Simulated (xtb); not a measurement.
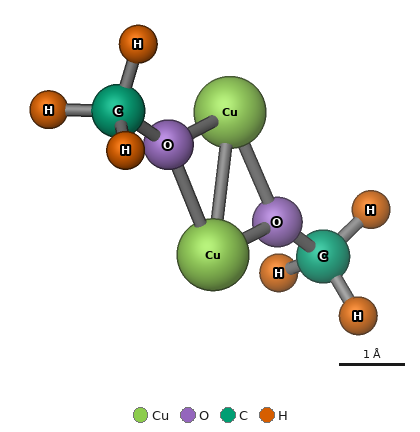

*The input geometry (ball-and-stick view, seen at a tilt). Sticks mark near contacts.*

Bond lengths as drawn: Cu–Cu 2.38 Å, Cu–O 1.99 Å, C–H 1.10 Å and C–O 1.41 Å.

## Frequency calculation of C$_{2}$H$_{6}$Cu$_{2}$O$_{2}$

The run: frequency calculation of C$_{2}$H$_{6}$Cu$_{2}$O$_{2}$ ((CuOMe)2 ring). Method and program: GFN1-xTB (xtb 6.7.1 later snapshot).

The geometry was optimised with GFN1-xTB.

**Input (mol.xyz)**
```
12

Cu     0.92393    -0.44322    -0.60478
O     -0.16466    -1.38868     0.76555
C     -0.35447    -2.63486     1.38938
Cu    -0.91064     0.44951     0.62009
O      0.20989     1.41013    -0.71348
C      0.35028     2.63286    -1.39421
H     -0.77374    -2.50962     2.39799
H      0.59784    -3.17607     1.48401
H     -1.04689    -3.26419     0.80920
H     -0.25818     2.64487    -2.31169
H      1.39789     2.80585    -1.67941
H      0.02874     3.47342    -0.76266
```

**File detailed.inp**
```
$hess
   sccacc=10
$end
```

Hardware: 1 thread of Arm Neoverse V2, 24 GiB of memory available, shared host.

Launched with:
```bash
xtb mol.xyz --gfn1 --uhf 0 --input detailed.inp --hess | tee mol.out
```

**What the program printed**
```
* xtb version 6.7.1
   ID    Z sym.   atoms
    1   29 Cu     1, 4
    2    8 O      2, 5
    3    6 C      3, 6
    4    1 H      7-12

           -------------------------------------------------
          |                Calculation Setup                |
           -------------------------------------------------

          program call               : xtb mol.xyz --gfn1 --uhf 0 --input detailed.inp --hess
          coordinate file            : mol.xyz
          omp threads                :                     1

########################################################################
[WARNING] Please study the warnings concerning your input carefully
-1- prog_main_parseArguments: The use of '--gfn1' is discouraged, please use '--gfn 1' next time
########################################################################

           -------------------------------------------------
          |                 G F N 1 - x T B                 |
           -------------------------------------------------

      * Hamiltonian:
        H0-scaling (s, p, d)           1.850000    2.250000    2.000000
        zeta-weighting                 0.000000
      * Dispersion:
        s8                             2.400000
        a1                             0.630000
        a2                             5.000000
        s9                             0.000000
      * Repulsion:
        kExp                           1.500000
        rExp                           1.000000
      * Coulomb:
        alpha                          2.000000
        third order                    atomic
        anisotropic                    false
      * Halogen bond correction:
        rad-scale                      1.300000
        damping                        0.440000

          ...................................................
          :                      SETUP                      :
          :.................................................:
          :  # basis functions                  48          :
          :  # atomic orbitals                  46          :
          :  # shells                           26          :
          :  # electrons                        48          :
          :  # halogen bonds                     0          :
          :  max. iterations                   250          :
          :  Hamiltonian                  GFN1-xTB          :
          :  restarted?                      false          :
          :  GBSA solvation                  false          :
          :  PC potential                    false          :
          :  electronic temp.          300.0000000     K    :
          :  accuracy                    1.0000000          :
          :  -> integral cutoff          0.2500000E+02      :
          :  -> integral neglect         0.1000000E-07      :
          :  -> SCF convergence          0.1000000E-05 Eh   :
          :  -> wf. convergence          0.2000000E-04 e    :
          :  Broyden damping             0.4000000          :
          :  net charge                          0          :
          :  unpaired electrons                  0          :
          ...................................................

 iter      E             dE          RMSdq      gap      omega  full diag
   1    -25.9325963 -0.259326E+02  0.110E+01    3.55       0.0  T
   2    -25.9867363 -0.541400E-01  0.648E+00    3.49       1.0  T
   3    -25.9868312 -0.948798E-04  0.102E+00    3.44       1.0  T
   4    -25.9891119 -0.228068E-02  0.123E-01    3.45       1.0  T
   5    -25.9892312 -0.119380E-03  0.162E-02    3.45       1.8  T
   6    -25.9892322 -0.986553E-06  0.498E-03    3.45       5.8  T
   7    -25.9892324 -0.163037E-06  0.115E-04    3.45     250.6  T
   8    -25.9892324  0.214371E-10  0.112E-04    3.45     256.7  T

   *** convergence criteria satisfied after 8 iterations ***

         #    Occupation            Energy/Eh            Energy/eV
      -------------------------------------------------------------
         1        2.0000           -0.7441906             -20.2505
       ...           ...                  ...                  ...
        18        2.0000           -0.4001705             -10.8892
        19        2.0000           -0.3971505             -10.8070
        20        2.0000           -0.3954217             -10.7600
        21        2.0000           -0.3926711             -10.6851
        22        2.0000           -0.3909543             -10.6384
        23        2.0000           -0.3906279             -10.6295
        24        2.0000           -0.3825496             -10.4097 (HOMO)
        25                         -0.2557970              -6.9606 (LUMO)
        26                         -0.2493977              -6.7865
        27                         -0.1772708              -4.8238
        28                         -0.1353912              -3.6842
        29                         -0.1236143              -3.3637
       ...                                ...                  ...
        46                          3.1978863              87.0189
      -------------------------------------------------------------
                  HL-Gap            0.1267526 Eh            3.4491 eV
             Fermi-level           -0.3191733 Eh           -8.6851 eV

 SCC (total)                   0 d,  0 h,  0 min,  0.008 sec
 SCC setup                      ...        0 min,  0.000 sec (  0.833%)
 Dispersion                     ...        0 min,  0.000 sec (  0.397%)
 classical contributions        ...        0 min,  0.000 sec (  0.086%)
 integral evaluation            ...        0 min,  0.002 sec ( 24.355%)
 iterations                     ...        0 min,  0.003 sec ( 31.557%)
 molecular gradient             ...        0 min,  0.003 sec ( 41.465%)
 printout                       ...        0 min,  0.000 sec (  1.182%)

         :::::::::::::::::::::::::::::::::::::::::::::::::::::
         ::                     SUMMARY                     ::
         :::::::::::::::::::::::::::::::::::::::::::::::::::::
         :: total energy             -25.880614689330 Eh    ::
         :: gradient norm              0.000036973337 Eh/a0 ::
         :: HOMO-LUMO gap              3.449114671134 eV    ::
         ::.................................................::
         :: SCC energy               -25.989232388628 Eh    ::
         :: -> electrostatic           0.101636852401 Eh    ::
         :: repulsion energy           0.112626732750 Eh    ::
         :: dispersion energy         -0.004009033453 Eh    ::
         :: halogen bond corr.         0.000000000000 Eh    ::
         :: add. restraining           0.000000000000 Eh    ::
         :: total charge              -0.000000000000 e     ::
         :::::::::::::::::::::::::::::::::::::::::::::::::::::

           -------------------------------------------------
          |                Numerical Hessian                |
           -------------------------------------------------
step length          :   0.00500
SCC accuracy         :  10.00000
Hessian scale factor :   1.00000
frozen atoms in %    :   0.00000    0
RMS gradient         :   0.00004
estimated CPU  time      0.01 min

writing file <hessian>, containing the non-mass-weighted Hessian matrix in atomic units (Eₕ/Bohr²).

 projected vibrational frequencies (cm⁻¹)
eigval :       -0.00    -0.00    -0.00     0.00     0.00     0.00
eigval :       14.10    19.48    52.90   131.51   142.80   151.80
eigval :      181.96   185.33   231.36   297.39   340.25   356.91
eigval :     1140.56  1158.27  1193.80  1195.82  1200.27  1201.19
eigval :     1460.53  1462.76  1492.08  1492.19  1492.37  1492.47
eigval :     2950.12  2952.00  2969.57  2970.04  2979.04  2979.16
           -------------------------------------------------
          |                Property Printout                |
           -------------------------------------------------

    * Orbital Energies and Occupations

         #    Occupation            Energy/Eh            Energy/eV
      -------------------------------------------------------------
         1        2.0000           -0.7441906             -20.2505
       ...           ...                  ...                  ...
        12        2.0000           -0.4536813             -12.3453
        13        2.0000           -0.4509533             -12.2711
        14        2.0000           -0.4395883             -11.9618
        15        2.0000           -0.4081585             -11.1066
        16        2.0000           -0.4006921             -10.9034
        17        2.0000           -0.4002027             -10.8901
        18        2.0000           -0.4001705             -10.8892
        19        2.0000           -0.3971505             -10.8070
        20        2.0000           -0.3954217             -10.7600
        21        2.0000           -0.3926711             -10.6851
        22        2.0000           -0.3909544             -10.6384
        23        2.0000           -0.3906279             -10.6295
        24        2.0000           -0.3825496             -10.4097 (HOMO)
        25                         -0.2557970              -6.9606 (LUMO)
        26                         -0.2493977              -6.7865
        27                         -0.1772707              -4.8238
        28                         -0.1353916              -3.6842
        29                         -0.1236147              -3.3637
        30                         -0.0622576              -1.6941
        31                         -0.0587375              -1.5983
        32                         -0.0570973              -1.5537
        33                         -0.0565342              -1.5384
        34                          0.0180455               0.4910
        35                          0.0213039               0.5797
       ...                                ...                  ...
        46                          3.1978863              87.0189
      -------------------------------------------------------------
                  HL-Gap            0.1267526 Eh            3.4491 eV
             Fermi-level           -0.3191733 Eh           -8.6851 eV

  Mulliken/CM5 charges         n(s)   n(p)   n(d)
     1      0.33958  0.45992   0.226  0.505  9.930
     2     -0.55255 -0.72357   1.659  4.894  0.000
     3      0.18851  0.06715   0.962  2.850  0.000
     4      0.33958  0.45992   0.226  0.505  9.930
     5     -0.55255 -0.72357   1.659  4.894  0.000
     6      0.18851  0.06716   0.962  2.850  0.000
     7      0.00840  0.06582   0.992  0.000  0.000
     8      0.00841  0.06582   0.992  0.000  0.000
     9      0.00765  0.06485   0.992  0.000  0.000
    10      0.00765  0.06485   0.992  0.000  0.000
    11      0.00840  0.06582   0.992  0.000  0.000
    12      0.00840  0.06582   0.992  0.000  0.000

Wiberg/Mayer (AO) data.
largest (>0.10) Wiberg bond orders for each atom

 ---------------------------------------------------------------------------
     #   Z sym  total        # sym  WBO       # sym  WBO       # sym  WBO
 ---------------------------------------------------------------------------
     1  29      1.287 --     5      0.553     2      0.553     4      0.130
     2   8      2.129 --     3      0.952     4      0.553     1      0.553
     3   6      3.930 --     7      0.983     8      0.983     9      0.982
                             2      0.952
     4  29      1.287 --     2      0.553     5      0.553     1      0.130
     5   8      2.129 --     6      0.952     1      0.553     4      0.553
     6   6      3.930 --    11      0.983    12      0.983    10      0.982
                             5      0.952
     7   1      1.014 --     3      0.983
     8   1      1.014 --     3      0.983
     9   1      1.013 --     3      0.982
    10   1      1.013 --     6      0.982
    11   1      1.014 --     6      0.983
    12   1      1.014 --     6      0.983
 ---------------------------------------------------------------------------
Molecule has the following symmetry elements: (C2) 2*(sigma)
It seems to be the C2v point group

Topologies differ in total number of bonds
Writing topology from bond orders to xtbtopo.mol

 dipole moment from electron density (au)
     X       Y       Z
  -0.0385  -0.0183  -0.0443  total (Debye):    0.156

           -------------------------------------------------
          |               Frequency Printout                |
           -------------------------------------------------
 projected vibrational frequencies (cm⁻¹)
eigval :       -0.00    -0.00    -0.00     0.00     0.00     0.00
eigval :       14.10    19.48    52.90   131.51   142.80   151.80
eigval :      181.96   185.33   231.36   297.39   340.25   356.91
eigval :     1140.56  1158.27  1193.80  1195.82  1200.27  1201.19
eigval :     1460.53  1462.76  1492.08  1492.19  1492.37  1492.47
eigval :     2950.12  2952.00  2969.57  2970.04  2979.04  2979.16
 reduced masses (amu)
    1:      6.18    2:     10.26    3:     17.54    4:     15.64    5:     10.77    6:      4.95
    7:      1.02    8:      1.05    9:      4.73   10:      3.12   11:      4.69   12:      4.65
   13:      4.42   14:     23.23   15:      9.97   16:      8.28   17:      8.17   18:      6.90
   19:     10.10   20:      9.82   21:      1.28   22:      1.29   23:      1.29   24:      1.29
   25:      1.13   26:      1.13   27:      1.05   28:      1.05   29:      1.05   30:      1.05
   31:      1.04   32:      1.04   33:      1.08   34:      1.08   35:      1.10   36:      1.10
 IR intensities (km·mol⁻¹)
    1:      0.00    2:      0.00    3:      0.00    4:      0.00    5:      0.00    6:      0.00
    7:      0.00    8:      0.20    9:      3.04   10:      0.13   11:     62.23   12:      0.07
   13:      0.00   14:      0.00   15:      0.00   16:    184.04   17:     58.37   18:      0.09
   19:    307.63   20:      0.45   21:      1.32   22:      0.48   23:      0.00   24:      0.32
   25:     12.10   26:      0.03   27:      0.01   28:      5.25   29:      0.23   30:      4.55
   31:    136.18   32:     20.36   33:     22.62   34:     74.35   35:      0.70   36:     70.37
 Raman intensities (Ä⁴*amu⁻¹)
    1:      0.00    2:      0.00    3:      0.00    4:      0.00    5:      0.00    6:      0.00
    7:      0.00    8:      0.00    9:      0.00   10:      0.00   11:      0.00   12:      0.00
   13:      0.00   14:      0.00   15:      0.00   16:      0.00   17:      0.00   18:      0.00
   19:      0.00   20:      0.00   21:      0.00   22:      0.00   23:      0.00   24:      0.00
   25:      0.00   26:      0.00   27:      0.00   28:      0.00   29:      0.00   30:      0.00
   31:      0.00   32:      0.00   33:      0.00   34:      0.00   35:      0.00   36:      0.00
 output can be read by thermo (or use thermo option).
 writing <g98.out> molden fake output.
 recommended (thermochemical) frequency scaling factor: 1.0
           -------------------------------------------------
          |             Thermodynamic Functions             |
           -------------------------------------------------

c2v symmetry found (for desy threshold:  0.10E+00) used in thermo

          ...................................................
          :                      SETUP                      :
          :.................................................:
          :  # frequencies                          30      :
          :  # imaginary freq.                       0      :
          :  linear?                             false      :
          :  only rotor calc.                    false      :
          :  symmetry                              c2v      :
          :  rotational number                       2      :
          :  scaling factor                  1.0000000      :
          :  rotor cutoff                   50.0000000 cm⁻¹ :
          :  imag. cutoff                  -20.0000000 cm⁻¹ :
          :.................................................:

    mode    ω/cm⁻¹     T·S(HO)/kcal·mol⁻¹    T·S(FR)/kcal·mol⁻¹   T·S(vib)
   ------------------------------------------------------------------------
       1     14.10    -2.18478 (  0.63%)    -1.43049 ( 99.37%)    -1.43524
       2     19.48    -1.99353 (  2.25%)    -1.33508 ( 97.75%)    -1.34991
       3     52.90    -1.40311 ( 55.61%)    -1.03962 ( 44.39%)    -1.24174
       4    131.51    -0.87175 ( 97.95%)    -0.76997 (  2.05%)    -0.86967
       5    142.80    -0.82469 ( 98.52%)    -0.74557 (  1.48%)    -0.82352
       6    151.80    -0.78995 ( 98.84%)    -0.72747 (  1.16%)    -0.78922
       7    181.96    -0.68820 ( 99.43%)    -0.67380 (  0.57%)    -0.68811
       8    185.33    -0.67801 ( 99.47%)    -0.66837 (  0.53%)    -0.67796
       9    231.36    -0.55705 ( 99.78%)    -0.60266 (  0.22%)    -0.55715
      10    297.39    -0.42681 ( 99.92%)    -0.52830 (  0.08%)    -0.42689
   ------------------------------------------------------------------------

   temp. (K)  partition function   enthalpy   heat capacity  entropy
                                   cal/mol     cal/K/mol   cal/K/mol   J/K/mol
 298.15  VIB  0.541E+05             4763.198     21.372     32.407
         ROT  0.235E+06              888.727      2.981     27.560
         INT  0.127E+11             5651.925     24.353     59.967
         TR   0.796E+26             1481.212      4.968     41.618
         TOT                        7133.1377    29.3209   101.5849   425.0314

       T/K    H(0)-H(T)+PV         H(T)/Eh          T*S/Eh         G(T)/Eh
   ------------------------------------------------------------------------
    298.15    0.113674E-01    0.931263E-01    0.482663E-01    0.448600E-01
   ------------------------------------------------------------------------

         :::::::::::::::::::::::::::::::::::::::::::::::::::::
         ::                  THERMODYNAMIC                  ::
         :::::::::::::::::::::::::::::::::::::::::::::::::::::
         :: total free energy         -25.835754663693 Eh   ::
         ::.................................................::
         :: total energy              -25.880614689409 Eh   ::
         :: zero point energy           0.081758930289 Eh   ::
         :: G(RRHO) w/o ZPVE           -0.036898904573 Eh   ::
         :: G(RRHO) contrib.            0.044860025716 Eh   ::
         :::::::::::::::::::::::::::::::::::::::::::::::::::::

           -------------------------------------------------
          | TOTAL ENERGY              -25.880614689409 Eh   |
          | TOTAL ENTHALPY            -25.787488380617 Eh   |
          | TOTAL FREE ENERGY         -25.835754663693 Eh   |
          | GRADIENT NORM               0.000037101627 Eh/α |
          | HOMO-LUMO GAP               3.449112819572 eV   |
           -------------------------------------------------

------------------------------------------------------------------------
------------------------------------------------------------------------
 total:
 *  cpu-time:     0 d,  0 h,  0 min,  0.446 sec
 * ratio c/w:     1.000 speedup
 SCF:
 *  cpu-time:     0 d,  0 h,  0 min,  0.008 sec
 * ratio c/w:     0.998 speedup
 analytical hessian:
 *  cpu-time:     0 d,  0 h,  0 min,  0.432 sec
 * ratio c/w:     1.000 speedup
```

**Standard error**
```
normal termination of xtb
```

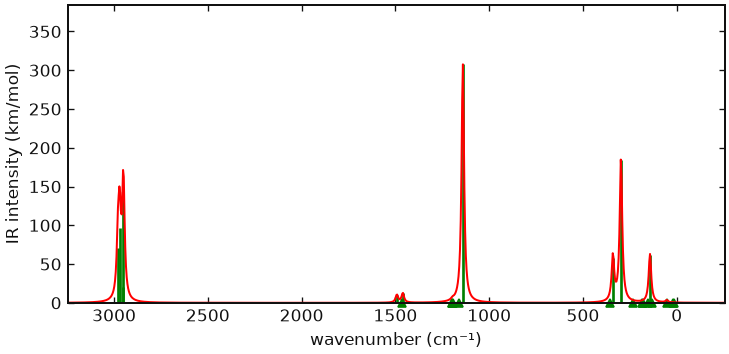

*Harmonic infrared spectrum, unscaled: sticks (degenerate modes added up, dark ones marked on the axis) with a Lorentzian envelope of 16 cm⁻¹ full width, scaled to the tallest stick.*

30 modes from 14 to 2979 cm⁻¹, none imaginary. The strongest line is at 1141 cm⁻¹ (308 km/mol).

**Results in brief**

- outcome: converged
- electrons treated: 48
- total energy: −25.880615 hartree
- dispersion energy: −0.004009 hartree
- basis functions: 48
- HOMO: −10.41 eV
- LUMO: −6.96 eV
- zero-point energy: 0.081759 hartree
- dipole moment: 0.16 D
- wavenumbers, lowest and highest: 14 and 2979 cm⁻¹
- peak memory: 0.075 GiB

**Remarks**

Settings chosen away from the usual ones: method = gfn1-xtb; task = frequencies; x = {"hess_scc_accuracy": 10}; geo = {"prev": "A"}. These settings are looser than, or depart from, a standard set-up, so the numbers are not reference values for this system.
